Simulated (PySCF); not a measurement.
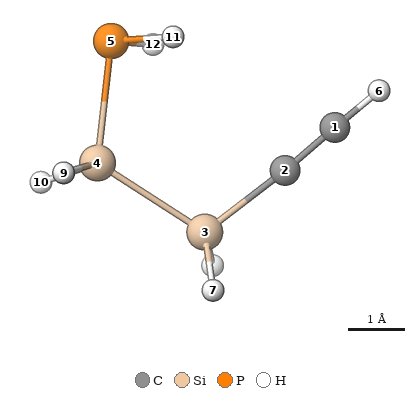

*The structure as given in the input (ball-and-stick view, seen on its broad side; atoms are numbered from 1 in the order of the input).*

Bond lengths as drawn: C–C 1.20 Å, C–H 1.05 Å, C–Si 1.85 Å, H–P 1.38 Å, H–Si 1.47 Å, P–Si 2.24 Å and Si–Si 2.33 Å.

## C₂H₇PSi₂: NMR shielding calculation

- system: C₂H₇PSi₂, SMILES C#C[SiH2][SiH2]P
- method: GIAO PBE0/pcSseg-1 NMR shielding, non-relativistic, gas phase (PySCF 2.14.0)

The geometry comes from this level: GFN2-xTB. Figures and captions count atoms from 1; the log counts them from 0 in places.

### What the program printed
```
coarse grid: 11384 points
cycle   1  E = -1000.1070605531  dE =  2.067e-01  |g| = 3.546e-01  |ddm| = 3.174e+00
cycle   2  E = -1000.1042808841  dE =  2.780e-03  |g| = 3.598e-01  |ddm| = 8.734e-01
cycle   3  E = -1000.1401027446  dE = -3.582e-02  |g| = 6.783e-02  |ddm| = 4.332e-01
cycle   4  E = -1000.1406762133  dE = -5.735e-04  |g| = 4.681e-02  |ddm| = 7.028e-02
cycle   5  E = -1000.1412441606  dE = -5.679e-04  |g| = 5.574e-03  |ddm| = 4.060e-02
cycle   6  E = -1000.1412540783  dE = -9.918e-06  |g| = 1.589e-03  |ddm| = 1.087e-02
final grid: 95800 points
cycle   7  E = -1000.1712879722  dE = -1.662e-05  |g| = 2.903e-03  |ddm| = 2.535e-02
cycle   8  E = -1000.1712880095  dE = -3.732e-08  |g| = 2.787e-03  |ddm| = 7.544e-03
cycle   9  E = -1000.1712903959  dE = -2.386e-06  |g| = 3.153e-04  |ddm| = 3.764e-03
cycle  10  E = -1000.1712903976  dE = -1.724e-09  |g| = 2.926e-04  |ddm| = 4.536e-04
cycle  11  E = -1000.1712904197  dE = -2.208e-08  |g| = 3.785e-05  |ddm| = 2.148e-04
cycle  12  E = -1000.1712904200  dE = -3.051e-10  |g| = 9.656e-06  |ddm| = 4.806e-05
```

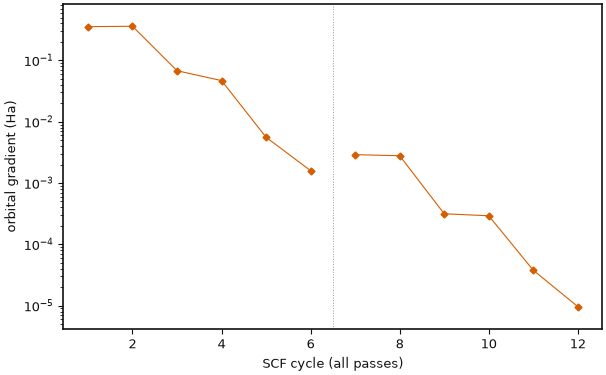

*Convergence of the self-consistent field: orbital gradient against the SCF cycle. The dotted line marks the change from a coarse to the final integration grid.*

The first 6 cycles use a coarse grid, the final grid takes over at cycle 7, and the field converges after 12 cycles in all.

```
converged SCF energy = -1000.1712904200

GIAO shielding tensors (ppm)
atom      isotropic    diamagn.    paramagn.     s11        s22        s33       span
  0 C       78.802     260.189    -181.387     -6.488     -3.540    246.433    252.921
  1 C      103.509     261.551    -158.043     10.100     12.831    287.595    277.495
  2 Si     445.619     880.352    -434.733    415.061    456.444    465.353     50.292
  3 Si     445.116     880.783    -435.666    416.368    448.799    470.182     53.813
  4 P      626.115     968.063    -341.948    567.334    590.891    720.120    152.786
  5 H       29.655      32.919      -3.264     24.218     24.991     39.756     15.538
  6 H       27.327      27.867      -0.539     23.401     25.510     33.072      9.671
  7 H       27.390      28.133      -0.743     23.572     25.580     33.019      9.447
  8 H       27.813      29.188      -1.376     23.728     25.795     33.915     10.188
  9 H       27.833      29.017      -1.184     23.875     25.810     33.814      9.938
 10 H       30.417      32.365      -1.948     25.179     27.760     38.312     13.133
 11 H       30.706      31.973      -1.267     25.927     27.599     38.592     12.665
```

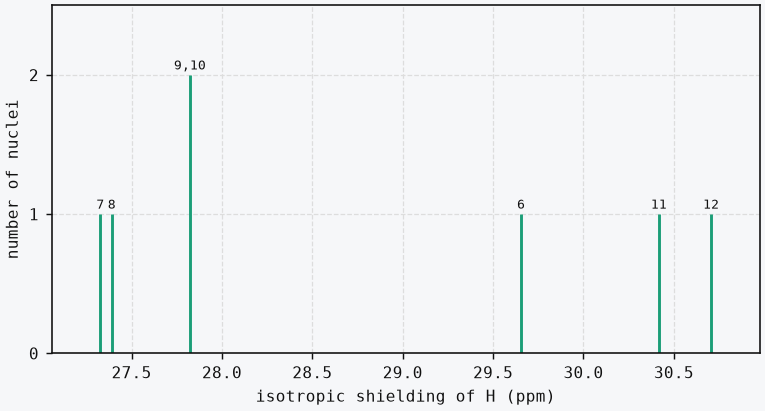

*Isotropic shieldings of the hydrogen nuclei in this fixed geometry, labelled by atom number; shielding grows to the right, so chemical shift grows to the left.*

The least shielded is H7 (27.3 ppm), the most shielded H12 (30.7 ppm).

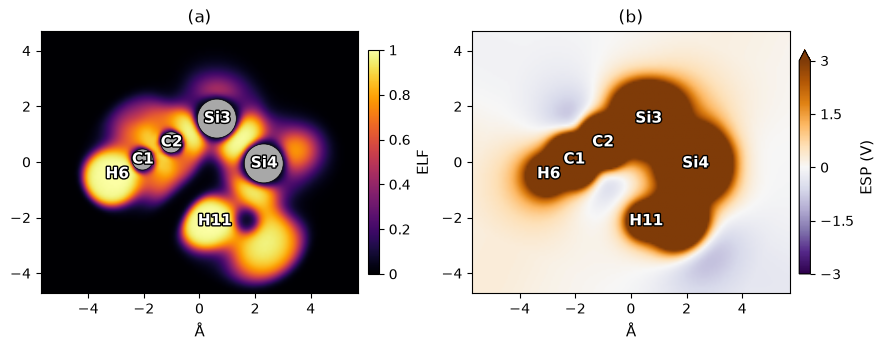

*(a) electron localisation function; (b) molecular electrostatic potential on the plane of atoms C2, Si3 and Si4. Grey discs, where drawn, cover atomic cores.*

C–C (1.20 Å): the ELF peaks at about 0.85 between the atoms (a double or triple bond). C–Si (1.85 Å): the ELF peaks at about 0.95 between the atoms (a shared electron pair). Si–Si (2.33 Å): the ELF peaks at about 1 between the atoms (localised, shared-pair bonding).

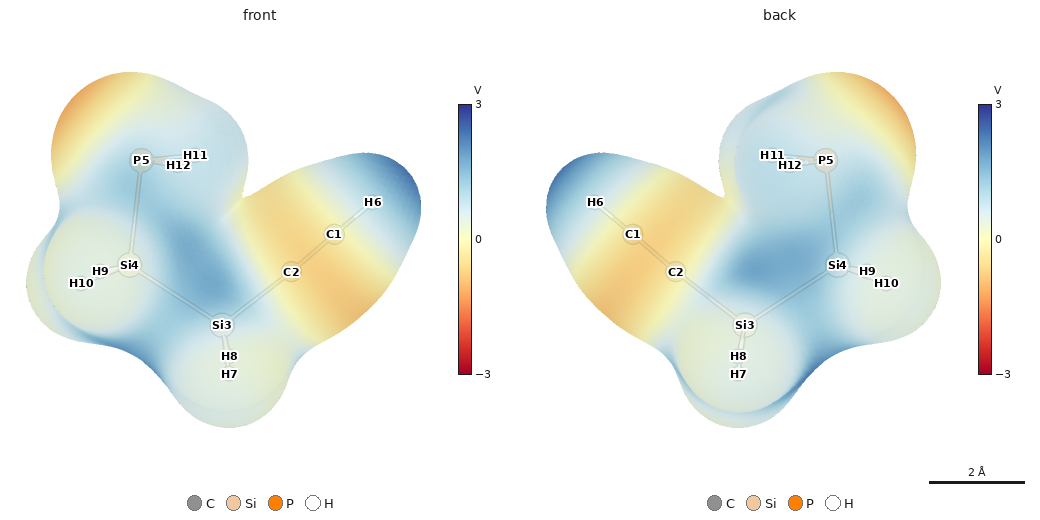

*The molecular electrostatic potential painted on the density surface at 0.004 e/bohr³, seen face on and from behind; red is negative and blue positive.*

Its dipole moment is 0.91 D.

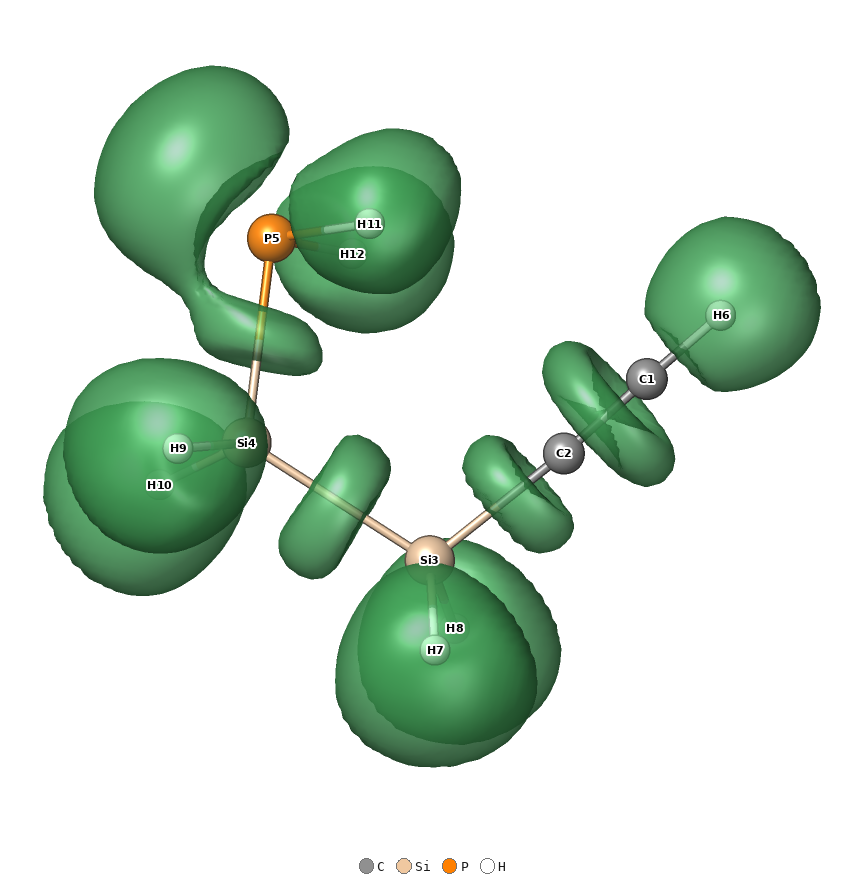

*Isosurface of the ELF at 0.8 (green), seen at a tilt. Only the valence region is drawn (cores and ρ < 0.01 e/Å³ removed).*

Profiles from the grid: C–C (1.20 Å): the ELF peaks at about 0.85 between the atoms (a double or triple bond). C–Si (1.85 Å): the ELF peaks at about 0.95 between the atoms, which marks a covalent bond.

The run was set up as follows.

### The input
```
{"job": {"kind": "nmr", "xc": "PBE0", "basis": "pcSseg-1"}, "charge": 0, "multiplicity": 1}
C      2.457314     1.086272    -0.196865
C      1.774706     0.099221    -0.112905
Si     0.638268    -1.356359     0.025300
Si    -1.535340    -0.579799     0.364709
P     -1.884133     1.567590    -0.166039
H      3.070853     1.938829    -0.268116
H      1.149060    -2.170911     1.135826
H      0.806799    -2.120716    -1.219150
H     -1.956932    -0.684833     1.768838
H     -2.527033    -1.322634    -0.427202
H     -0.746565     2.040202     0.460066
H     -1.245799     1.502454    -1.390488
```

The first line tells a small driver script what to run in PySCF; the rest is the geometry in Å.

Launched with:
```bash
OMP_NUM_THREADS=1 python <driver script> task.json out
```

### Summary

```json
{"quantity": "outcome", "value": "converged"}
{"quantity": "total energy", "value": "−1000.171290 hartree"}
{"quantity": "HOMO", "value": "−7.41 eV"}
{"quantity": "LUMO", "value": "−0.62 eV"}
{"quantity": "dipole moment", "value": "0.91 D"}
{"quantity": "isotropic shielding, C", "value": "78.8 to 103.5 ppm"}
{"quantity": "isotropic shielding, Si", "value": "445.1 to 445.6 ppm"}
{"quantity": "isotropic shielding, P", "value": "626.1 ppm"}
{"quantity": "isotropic shielding, H", "value": "27.3 to 30.7 ppm"}
{"quantity": "hardware", "value": "1 CPU thread, shared host"}
{"quantity": "wall time", "value": "14 s"}
{"quantity": "peak memory", "value": "0.7 GiB"}
```

Hardware: one thread of Arm Neoverse V2. The machine was shared with other jobs.
